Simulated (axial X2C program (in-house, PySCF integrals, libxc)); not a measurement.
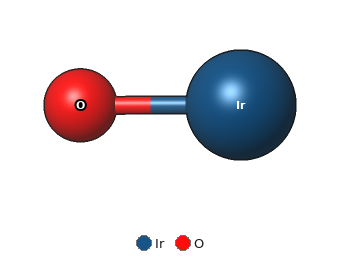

The molecule at the reference distance of 1.702 Å.

**IrO: relativistic diatomic calculation**

IrO. The reference is closed-shell IrO⁻; the roots are the vertical energies to take an electron from it, which leaves states of IrO. The distance is the PBE0 minimum at charge −1. Computed at this level: EOM-IP-CCSD, two-component X2C with atomic mean-field Coulomb and Gaunt terms, Ir dyall-acv3z, O dyall-av3z (cores contracted) (axial X2C program (in-house, PySCF integrals, libxc)).

Input file:
```
{"zs": [77, 8], "q": 0, "bas": ["dyall-acv3z", "dyall-av3z"], "r0": 1.72, "eom": "ip", "rq": -1, "thr": -2.0, "nmax": 95, "grid": [1, 0.96, 1.045, 0.92, 1.09, 1.15]}
```

The line is the task of a batch: nuclear charges, charge, bases, a first guess of the distance and further settings. This report covers the levels named above. The log is that of the reference distance 1.702 Å.

Hardware: 1 thread of Intel Xeon @ 2.90GHz (Ice Lake), 192 GiB of memory available, shared host.

Launched within a batch (the task file carries these settings):
```bash
python <driver script> task.json out
```

The program's output:
```
two-component X2C + atomic mean field  HF
basis functions 241  fitting functions 1209  grid points 5072
iter        total energy     max residual
   1     -17894.097829271     7.37e+01
   2     -17897.196277869     4.96e+01
   3     -17899.460717443     8.00e+00
   4     -17899.602784427     3.15e+00
   5     -17899.694129514     1.33e+00
   6     -17899.704734905     3.27e-01
   7     -17899.709397431     4.87e-01
   8     -17899.711040842     1.81e-01
   9     -17899.712006720     1.03e-01
  10     -17899.712576937     4.72e-02
  11     -17899.712784593     6.54e-02
  12     -17899.712891244     1.33e-02
  13     -17899.712935408     2.98e-02
  14     -17899.712966397     7.75e-03
  15     -17899.712980320     9.40e-03
  16     -17899.712984519     2.73e-03
  17     -17899.712985880     8.39e-03
  18     -17899.712986487     1.74e-03
  19     -17899.712986755     2.22e-03
  20     -17899.712986862     1.35e-03
  21     -17899.712986921     6.93e-04
  22     -17899.712986945     5.42e-04
  23     -17899.712986954     3.75e-04
  24     -17899.712986958     1.11e-04
  25     -17899.712986959     1.81e-04
  26     -17899.712986960     1.37e-04
  27     -17899.712986960     5.33e-05
  28     -17899.712986960     3.70e-05
  29     -17899.712986960     3.54e-05
  30     -17899.712986960     1.04e-05
  31     -17899.712986960     8.71e-06
  32     -17899.712986960     8.44e-06
  33     -17899.712986960     3.48e-06
  34     -17899.712986960     1.67e-06
converged
one-electron -24935.50181558  Coulomb 7216.18125924  exact exchange -355.77961923  xc functional 0.00000000  nuclear repulsion 191.52359690  atomic mean-field constant -16.13640829
correlated 16  virtual 308  natural virtual 88  E(MP2) -0.624189916  MP2 remainder -0.070633135
iter   CCSD correlation   residual
   1     -0.479971518   3.30e-01
   2     -0.513798397   2.29e-01
   3     -0.522445658   6.25e-02
   4     -0.524561202   3.17e-02
   5     -0.525075575   1.52e-02
   6     -0.525274422   9.62e-03
   7     -0.525287730   6.20e-03
   8     -0.525374660   3.89e-03
   9     -0.525498339   2.56e-03
  10     -0.525432914   1.63e-03
  11     -0.525503053   1.01e-03
  12     -0.525490190   4.87e-04
  13     -0.525496935   2.68e-04
  14     -0.525489364   1.77e-04
  15     -0.525488170   1.14e-04
  16     -0.525489265   7.01e-05
  17     -0.525489270   4.84e-05
  18     -0.525489305   3.31e-05
  19     -0.525489779   2.30e-05
  20     -0.525489198   1.50e-05
  21     -0.525489332   9.67e-06
  22     -0.525489062   6.96e-06
  23     -0.525489118   5.24e-06
  24     -0.525489071   3.28e-06
  25     -0.525489045   2.00e-06
  26     -0.525489023   1.28e-06
  27     -0.525489002   8.98e-07
  28     -0.525488975   6.02e-07
  29     -0.525488984   3.93e-07
(T) -0.03428463494009909  T1 0.0650  D1 0.1422  max T2 0.085
EOM-IP-CCSD roots
2*Omega      energy/Eh   energy/eV  one-particle weight
    1       0.08174287      2.2243      0.931
    1       0.11280264      3.0695      0.916
    1       0.23553673      6.4093      0.004
    1       0.24899719      6.7756      0.637
    3       0.14385896      3.9146      0.869
    3       0.20841128      5.6712      0.016
    3       0.23323993      6.3468      0.445
    5       0.10829207      2.9468      0.885
```

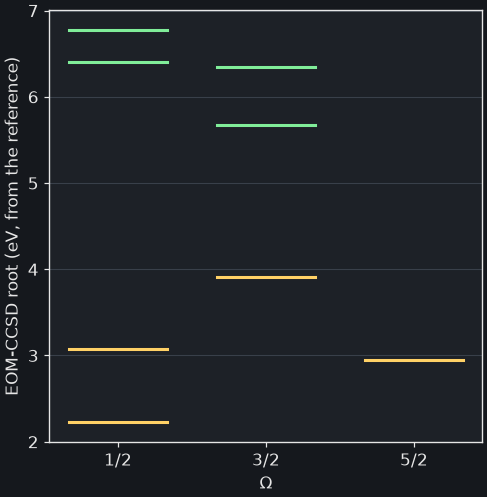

EOM-CCSD roots by Ω at 1.70 Å; roots whose one-particle weight is under 0.8 have the second colour. The lowest has Ω = 1/2 and lies at 2.224 eV, with one-particle weight 0.93. 4 of the 8 roots are less well described at this level.

Results in brief:

- outcome: converged
- HF energy of the reference IrO⁻: −17899.71299 hartree
- MP2 energy of the reference IrO⁻: −17900.33718 hartree
- CCSD energy of the reference IrO⁻ (with the MP2 share of the virtual spinors left out of the coupled-cluster step): −17900.30911 hartree
- CCSD(T) energy of the reference IrO⁻: −17900.34339 hartree
- T1 diagnostic (spinor form; for a closed shell √2 times the usual value): 0.065
- wall time: 41 s
- peak memory: 1 GiB
